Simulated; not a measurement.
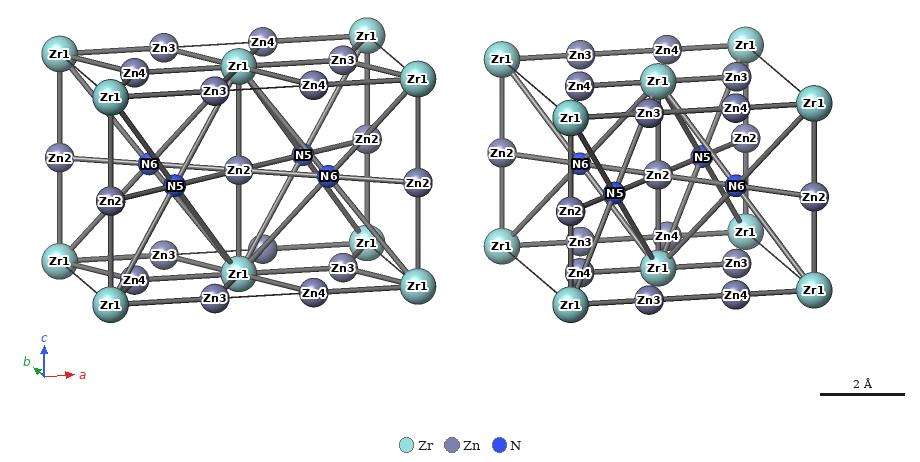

Two geometries of a crystal of ZrZn3N2 (a generated structure, set up in Cmmm) (coarse preliminary run), drawn at one scale. One is the start of a relaxation, the other its converged end. A ball-and-stick model of the conventional cell (2 times the calculation's cell), seen slightly off an axis. Lengths and directions refer to the drawn axes.

Computed with DFT PBE, scalar-relativistic, plane waves, PAW. Set-up: plane-wave cutoff 420 eV; k-point mesh 4 × 4 × 4; occupations gaussian; smearing width 0.1 eV; no spin polarisation; cell and atoms relaxed; force threshold 0.04 eV/Å; at most 70 steps.

**Which of the two is the end point?**

The left one is the relaxed one. The energy falls by 1451 meV per atom in 9 accepted moves (11 points after the start). Largest force component: 11 eV/Å at the start, 0.04 eV/Å at the end. Pressure: 30.05 GPa at the start and 0.18 GPa at the end. At 2 points the geometry stayed and the basis and grid were re-selected for the new cell (energy shift of 41.0 meV per atom at most each time). The largest moves relative to the cell, 0.13 Å, are those of Zn3 and Zn4. Zn4 goes along −a. Zr and N stay in place. Cell: a 6.057 → 7.643 Å (+26.2 %), b 6.441 → 4.782 Å (−25.8 %), c 4.607 → 5.116 Å (+11.0 %). Volume +4.0 %. Near-neighbour distances that change, for instance: Zr1–Zn3 3.396 → 2.689 Å, Zr1–Zn3 (another image) 1.952 → 2.592 Å, Zn3–Zn4 2.154 → 2.459 Å, Zr1–Zn2 2.304 → 2.558 Å. Among the angles between lasting bonds that change: N5–Zn2–N6 93.5° → 64.1°, N5–Zn2–N6 86.5° → 115.9°. The space group stays Cmmm (No. 65).

The PBE cell relaxation behind this (6 atoms in its input) took 1.9 min of wall time on one thread of Intel Xeon at 2.5 GHz (Skylake/Cascade Lake), with a peak memory of 0.44 GiB. Command: `dft run input.yaml --threads 1 --pin off --max-ram 2560MiB --backend cpu --events-out ev --progress --plain --runs-dir out`. The host was shared, so the time is rough. The program was a development build.
